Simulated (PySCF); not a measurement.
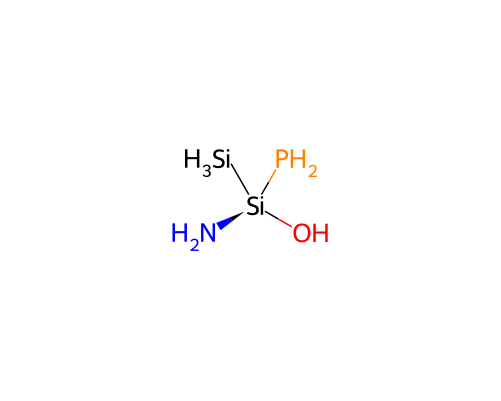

(Drawn from a calculation with PySCF.)

Skeletal drawing of a molecule.

Question: Transcribe the drawing into SMILES.

Answer: N[Si@@](O)([SiH3])P

Question: Give the formula, hydrogens included.

Answer: H8NOPSi2.

Question: An optimisation with PBE0-D3(BJ)/def2-SVP gave a structure of which point group?

Answer: C1.

Cost: the PBE0-D3(BJ)/def2-SVP geometry optimisation behind this (13 atoms in its input) took 3 min (wall time) on one thread (processor not recorded).
